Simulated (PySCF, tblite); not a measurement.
# C5H6FPSSi: geometry, infrared bands and NMR shifts

What infrared bands and NMR shifts should C5H6FPSSi (`F/C([SiH3])=P\c1ccsc1`) show?

Computed with tblite 0.8.0 and PySCF 2.14.0, with density-fitted response routines of our own, on a single molecule in the gas phase. Atoms are numbered from 0 throughout.

### 1 Starting geometry

15 atoms, charge 0, multiplicity 1; geometry from: force field or distance geometry start.

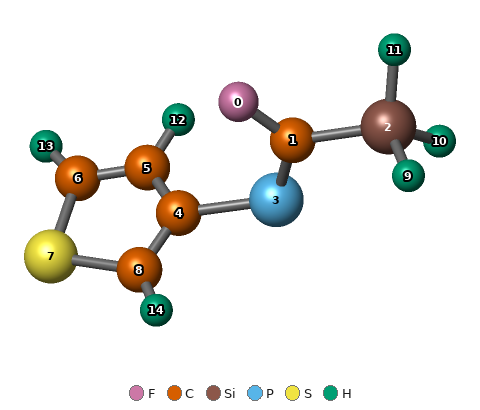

The starting geometry (fluorine pink, carbon orange, silicon brown, phosphorus blue, sulfur yellow, hydrogen teal), atoms numbered.

### 2 Relaxing the molecule with GFN2-xTB

What the job is given:

```
{"job": {"kind": "relax", "xc": "GFN2-xTB", "basis": "xTB"}, "charge": 0, "multiplicity": 1}
F      1.326600     0.188300     1.447000
C      1.675400    -0.022100     0.150200
Si     3.484100    -0.036600    -0.286800
P      0.545600    -0.285300    -1.058600
C     -1.270800    -0.285000    -0.570200
C     -1.964900     0.866200    -0.479300
C     -3.262800     0.840700    -0.138800
S     -3.603500    -0.872600     0.076900
C     -1.900800    -1.458600    -0.330400
H      4.075500    -1.352300    -0.172400
H      3.653100     0.390000    -1.697500
H      4.129400     0.939300     0.586800
H     -1.466900     1.858600    -0.664300
H     -3.927200     1.678000    -0.021500
H     -1.497200    -2.440600    -0.368700
```

Started as:

```sh
$ OMP_NUM_THREADS=1 python probes_run.py task.json out
```

This one command runs all jobs of the session in turn.

What it wrote:

```text
step      E/eV     max force
  0    -704.35401    4.873
  1    -704.75960    1.888
  2    -704.89356    1.287
  3    -705.05798    1.081
  4    -705.12634    0.904
  5    -705.18266    0.519
  6    -705.20398    0.395
  7    -705.22099    0.340
  8    -705.23253    0.325
  9    -705.24176    0.301
 10    -705.24675    0.184
 11    -705.25062    0.148
 12    -705.25433    0.192
 13    -705.25915    0.202
 14    -705.26514    0.218
 15    -705.27120    0.254
 16    -705.27578    0.201
 17    -705.27871    0.135
 18    -705.28064    0.109
 19    -705.28245    0.127
 20    -705.28465    0.143
 21    -705.28720    0.148
 22    -705.28990    0.132
 23    -705.29276    0.185
 24    -705.29607    0.238
 25    -705.30010    0.224
 26    -705.30518    0.208
 27    -705.31127    0.227
 28    -705.31689    0.174
 29    -705.32076    0.174
 30    -705.32383    0.145
 31    -705.32707    0.182
 32    -705.33048    0.222
 33    -705.33381    0.182
 34    -705.33646    0.108
 35    -705.33818    0.093
 36    -705.33945    0.089
 37    -705.34064    0.103
 38    -705.34175    0.081
 39    -705.34273    0.064
 40    -705.34354    0.092
 41    -705.34417    0.064
 42    -705.34466    0.051
 43    -705.34497    0.031
 44    -705.34510    0.024
 45    -705.34523    0.027
 46    -705.34535    0.030
 47    -705.34550    0.029
 48    -705.34567    0.035
 49    -705.34589    0.034
 50    -705.34611    0.030
 51    -705.34629    0.026
 52    -705.34642    0.020
 53    -705.34652    0.022
 54    -705.34665    0.026
 55    -705.34680    0.025
 56    -705.34694    0.025
 57    -705.34706    0.029
 58    -705.34720    0.029
 59    -705.34736    0.029
 60    -705.34752    0.031
 61    -705.34764    0.023
 62    -705.34774    0.023
 63    -705.34786    0.027
 64    -705.34799    0.028
 65    -705.34810    0.025
 66    -705.34820    0.021
 67    -705.34831    0.035
 68    -705.34851    0.055
 69    -705.34884    0.068
 70    -705.34926    0.070
 71    -705.34968    0.069
 72    -705.35009    0.057
 73    -705.35056    0.064
 74    -705.35120    0.078
 75    -705.35195    0.067
 76    -705.35265    0.058
 77    -705.35333    0.072
 78    -705.35392    0.110
 79    -705.35252    0.202
 80    -705.35491    0.064
 81    -705.35522    0.043
 82    -705.35556    0.026
 83    -705.35562    0.024
 84    -705.35583    0.028
 85    -705.35592    0.027
 86    -705.35600    0.020
 87    -705.35603    0.016
 88    -705.35605    0.010
```

Step by step: (not every step is listed)

```
step  energy from step 0 (eV)  largest force (eV/Å)
   0                   0.0000                4.8726
   1                  -0.4056                1.8878
   2                  -0.5395                1.2866
   3                  -0.7040                1.0814
   4                  -0.7723                0.9041
   5                  -0.8287                0.5192
   6                  -0.8500                0.3950
   7                  -0.8670                0.3399
   8                  -0.8785                0.3247
  15                  -0.9172                0.2539
  22                  -0.9359                0.1323
  29                  -0.9667                0.1740
  36                  -0.9854                0.0892
  43                  -0.9910                0.0311
  50                  -0.9921                0.0304
  57                  -0.9931                0.0287
  64                  -0.9940                0.0283
  71                  -0.9957                0.0693
  78                  -0.9999                0.1102
  83                  -1.0016                0.0235
  84                  -1.0018                0.0284
  85                  -1.0019                0.0275
  86                  -1.0020                0.0203
  87                  -1.0020                0.0161
  88                  -1.0020                0.0099
```

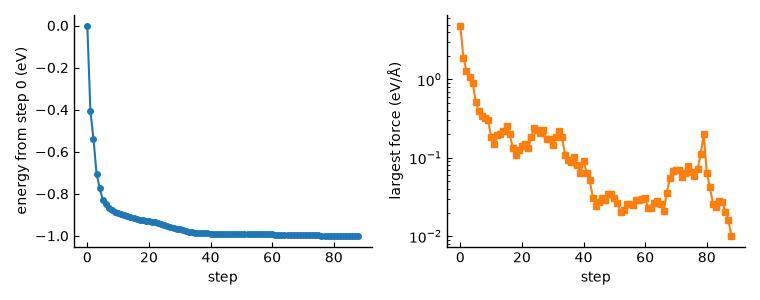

Energy and largest force along the relaxation.

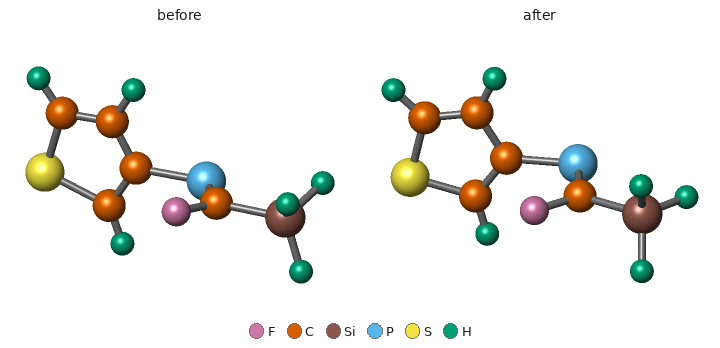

The geometry before (left) and after (right).

Distances of close pairs at the start and the end, largest changes first:

```
   bond  before (Å)  after (Å)  change (Å)
  S7–C8       1.846      1.717      -0.129
  C4–C5       1.347      1.422      +0.074
  P3–C4       1.881      1.828      -0.053
 C5–H12       1.126      1.076      -0.049
  C6–S7       1.760      1.720      -0.040
 C1–Si2       1.861      1.894      +0.033
Si2–H10       1.483      1.460      -0.024
 Si2–H9       1.447      1.463      +0.016
```

The next job starts from the end point, and lists it.

### 3 Infrared spectrum with GFN2-xTB

What the job is given:

```
{"job": {"kind": "ir", "xc": "GFN2-xTB", "basis": "xTB"}, "charge": 0, "multiplicity": 1}
F      0.971890    -0.182367     1.055717
C      1.517649    -0.132046    -0.189727
Si     3.409395    -0.043365    -0.204977
P      0.523491    -0.126684    -1.553356
C     -1.125076    -0.155112    -0.765141
C     -1.877840     1.021871    -0.502892
C     -3.066202     0.752203     0.087349
S     -3.307246    -0.933789     0.326280
C     -1.780058    -1.283260    -0.376907
H      3.924297    -1.204034     0.522486
H      3.801321    -0.046198    -1.611087
H      3.809161     1.188392     0.478324
H     -1.528893     2.012144    -0.739100
H     -3.824654     1.441119     0.402387
H     -1.451649    -2.300886    -0.456924
```

What it wrote:

```text
mode    cm-1     km/mol
  1     -34.3      0.12
  2      58.5      0.27
  3      60.2      0.88
  4      85.1      0.06
  5     158.9      0.87
  6     215.7      0.01
  7     230.5      1.13
  8     310.9     16.85
  9     336.4      3.78
 10     402.6      0.22
 11     437.6      1.34
 12     531.5     36.51
 13     547.0     56.49
 14     553.4     12.95
 15     605.9     22.28
 16     616.9     13.59
 17     740.0      1.98
 18     747.4    162.52
 19     751.8     12.77
 20     771.2    396.56
 21     785.3    318.26
 22     811.8     12.94
 23     832.6      0.94
 24     857.2     18.73
 25     883.1      1.25
 26    1041.2    160.61
 27    1077.4      1.20
 28    1088.3      0.69
 29    1159.2      4.55
 30    1167.0     49.55
 31    1327.4     14.73
 32    1433.0     62.83
 33    1522.2      6.96
 34    2257.9    315.58
 35    2267.3    207.14
 36    2300.8    272.65
 37    3118.0      9.81
 38    3157.9      2.41
 39    3161.7      7.11
```

The strongest bands and the atoms that carry them (share of the mass-weighted mode):

```
cm⁻¹  km/mol                               atoms
 747   162.5         H10 60 %, H9 21 %, H11 14 %
 771   396.6         H10 36 %, H11 30 %, H9 25 %
 785   318.3                   H11 47 %, H9 46 %
1041   160.6                    C1 73 %, F0 18 %
1433    62.8  C4 35 %, C8 28 %, C5 18 %, C6 16 %
2258   315.6                   H11 86 %, H9 10 %
2267   207.1                   H9 86 %, H11 10 %
2301   272.6                            H10 95 %
```

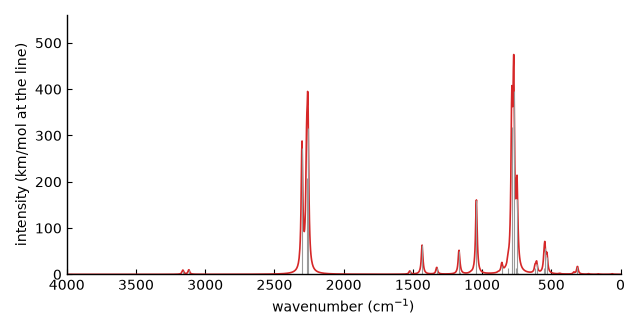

The infrared spectrum from these modes, unscaled. Lines are broadened to a width of 14 cm⁻¹ (Lorentzian).

### 4 NMR shieldings: PBE0/pcSseg-1

Same as in step 3 but for these lines:

```diff
@@ -1,2 +1,2 @@
-{"job": {"kind": "ir", "xc": "GFN2-xTB", "basis": "xTB"}, "charge": 0, "multiplicity": 1}
+{"job": {"kind": "nmr", "xc": "PBE0", "basis": "pcSseg-1"}, "charge": 0, "multiplicity": 1}
 F      0.971890    -0.182367     1.055717
```

Level: GIAO PBE0/pcSseg-1 NMR shielding, non-relativistic, gas phase.

What it wrote:

```text
coarse grid: 15112 points
cycle   1  E = -1322.0578899645  dE =  1.375e+00  |g| = 4.854e-01  |ddm| = 3.991e+00
cycle   2  E = -1321.9972971503  dE =  6.059e-02  |g| = 7.398e-01  |ddm| = 9.739e-01
cycle   3  E = -1322.1037925041  dE = -1.065e-01  |g| = 9.139e-02  |ddm| = 6.656e-01
cycle   4  E = -1322.1051301052  dE = -1.338e-03  |g| = 5.508e-02  |ddm| = 1.471e-01
cycle   5  E = -1322.1058893646  dE = -7.593e-04  |g| = 1.662e-02  |ddm| = 6.680e-02
cycle   6  E = -1322.1059545091  dE = -6.514e-05  |g| = 5.528e-03  |ddm| = 2.230e-02
cycle   7  E = -1322.1059621325  dE = -7.623e-06  |g| = 1.436e-03  |ddm| = 6.205e-03
final grid: 135480 points
cycle   8  E = -1322.1682988322  dE = -2.457e-05  |g| = 9.286e-03  |ddm| = 3.061e-02
cycle   9  E = -1322.1682696278  dE =  2.920e-05  |g| = 1.403e-02  |ddm| = 2.133e-02
cycle  10  E = -1322.1683195372  dE = -4.991e-05  |g| = 1.511e-03  |ddm| = 1.467e-02
cycle  11  E = -1322.1683201263  dE = -5.891e-07  |g| = 5.028e-04  |ddm| = 2.030e-03
cycle  12  E = -1322.1683201882  dE = -6.192e-08  |g| = 1.567e-04  |ddm| = 6.151e-04
cycle  13  E = -1322.1683201941  dE = -5.854e-09  |g| = 7.207e-05  |ddm| = 2.473e-04
cycle  14  E = -1322.1683201955  dE = -1.373e-09  |g| = 1.186e-05  |ddm| = 7.410e-05
cycle  15  E = -1322.1683201955  dE = -3.820e-11  |g| = 3.100e-06  |ddm| = 1.761e-05
converged SCF energy = -1322.1683201955

GIAO shielding tensors (ppm)
atom      isotropic    diamagn.    paramagn.     s11        s22        s33       span
  0 F      161.021     478.947    -317.926    -41.521     86.475    438.108    479.629
  1 C      -55.827     256.075    -311.901   -251.667     17.575     66.612    318.279
  2 Si     427.911     879.434    -451.523    411.920    414.430    457.381     45.461
  3 P       72.631     968.370    -895.739   -238.183     75.731    380.345    618.528
  4 C       49.512     261.492    -211.980    -22.155     35.709    134.983    157.138
  5 C       52.907     249.810    -196.902    -31.540     45.674    144.588    176.127
  6 C       52.149     261.690    -209.541    -37.505     49.007    144.947    182.452
  7 S      252.539    1056.427    -803.888     97.948    268.057    391.612    293.664
  8 C       50.504     254.748    -204.243    -37.993     48.086    141.420    179.413
  9 H       27.275      27.927      -0.652     23.854     25.720     32.253      8.399
 10 H       27.263      27.909      -0.646     24.074     26.681     31.036      6.962
 11 H       27.255      28.060      -0.805     23.865     25.664     32.236      8.371
 12 H       24.564      31.713      -7.149     21.038     25.263     27.391      6.353
 13 H       24.397      30.415      -6.018     21.516     24.646     27.029      5.512
 14 H       24.579      31.644      -7.065     21.146     25.249     27.342      6.196
```

It took 1.8 min on 1 thread, shared host.

Shifts follow as δ = σ(reference) − σ, with reference shieldings (ppm) from runs at the same level and on the same kind of geometry: 1H TMS 31.72, 13C TMS 186.9, 29Si TMS 349.2, 19F CFCl3 170.9, 31P H3PO4 318.4, 33S CS2 504. The references are single molecules in the gas phase. Atoms listed in one row are averaged.

```
       atoms                                         environment  σ (ppm)  δ (ppm)  δ scaled to CDCl3
          C1   carbon double-bonded to a heavier main-group atom    -55.8    242.8              235.0
          C4                         substituted aromatic carbon     49.5    137.4              132.2
          C8                 aromatic CH next to the ring sulfur     50.5    136.4              126.8
          C6                 aromatic CH next to the ring sulfur     52.1    134.8              125.2
          C5                                         aromatic CH     52.9    134.0              128.9
         H13  hydrogen on an aromatic CH next to the ring sulfur    24.40     7.32               7.01
         H12                          hydrogen on an aromatic CH    24.56     7.15               6.85
         H14  hydrogen on an aromatic CH next to the ring sulfur    24.58     7.14               6.83
H9, H10, H11                   hydrogen on a silicon bonded to C    27.26     4.45                  –
          F0                                fluorine bonded to C    161.0      9.9                  –
         Si2                            silicon bonded to C, 3 H    427.9    -78.8                  –
          P3                            phosphorus bonded to 2 C     72.6    245.7                  –
          S7                                aromatic ring sulfur      253      251                  –
```

The scaled column applies a straight-line fit of computed shieldings to shifts measured in CDCl3, with any fitted terms for Cl, Br or S neighbours, and one for carbons that bear F (root-mean-square error 0.16 ppm for H, 1.9 ppm for C).

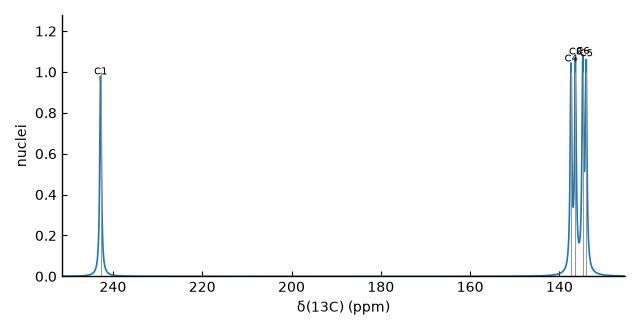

13C lines at the computed shifts, without couplings. Lines are broadened to a width of 0.43 ppm (Lorentzian).

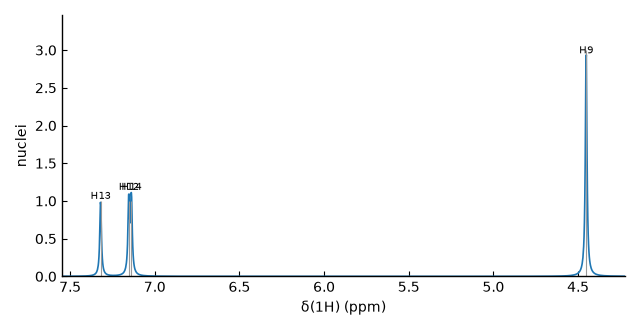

1H lines at the computed shifts, without couplings. Lines are broadened to a width of 0.01 ppm (Lorentzian).

Charges from the same density, by scheme (e):

```
atoms  Mulliken    IAO  Hirshfeld  ESP fit
   F0     -0.26  -0.25      -0.08    -0.14
   C1     -0.22  -0.21      -0.06     0.03
  Si2      0.54   0.61       0.31     0.37
   P3      0.38   0.33       0.08    -0.27
   C4     -0.36  -0.22      -0.08     0.50
   C5      0.01  -0.18      -0.08    -0.37
   C6     -0.26  -0.32      -0.08    -0.28
   S7      0.26   0.35       0.11     0.11
   C8     -0.22  -0.31      -0.09    -0.49
```

Hirshfeld charges:

F0 -0.08; C1 -0.06; Si2 0.31; P3 0.08; C4 -0.08; C5 -0.08; C6 -0.08; S7 0.11; C8 -0.09; H9 -0.07; H10 -0.07; H11 -0.07; H12 0.05; H13 0.06; H14 0.05

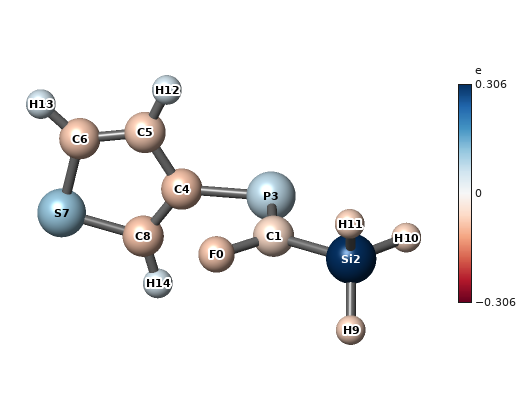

Hirshfeld charges, as colours on the atoms.

Mayer bond orders: F0–C1 0.90, C1–Si2 0.86, C1–P3 1.70, P3–C4 0.91, C4–C5 1.23, C5–C6 1.59, C6–S7 1.18, S7–C8 1.19, C8–C4 1.56.

Ring of atoms C4, C5, C6, S7, C8: NICS(0) -12.5, NICS(1) -11.3, NICS(1)zz -27.8 ppm.

### 5 What came out

```
                                 quantity                                  value
strongest single infrared mode (GFN2-xTB)                   771 cm⁻¹, 397 km/mol
             zero-point energy (GFN2-xTB)                          54.9 kcal/mol
   13C shifts against TMS (PBE0/pcSseg-1)  242.8, 137.4, 136.4, 134.8, 134.0 ppm
    1H shifts against TMS (PBE0/pcSseg-1)             7.32, 7.15, 7.14, 4.45 ppm
 19F shifts against CFCl3 (PBE0/pcSseg-1)                                9.9 ppm
  29Si shifts against TMS (PBE0/pcSseg-1)                              -78.8 ppm
 31P shifts against H3PO4 (PBE0/pcSseg-1)                              245.7 ppm
   33S shifts against CS2 (PBE0/pcSseg-1)                                251 ppm
```

Over 88 steps the energy fell by 1.002 eV; of the bonded pairs, S7–C8 changed most, 1.846 to 1.717 Å. The lowest mode is imaginary (34i cm⁻¹), so the xTB geometry is not a minimum. The strongest single mode, at 771 cm⁻¹, is spread over several atoms, H10, H11, H9 among them. GFN2-xTB is a fitted tight-binding method: band positions and strengths are rough. Its intensities can rank the bands wrongly. At PBE0/pcSseg-1: Shielding is most anisotropic at P3 (span 619 ppm, paramagnetic term -896 ppm). NICS(1)zz of -28 ppm above the planar ring from C4 marks a diatropic (aromatic) ring current.
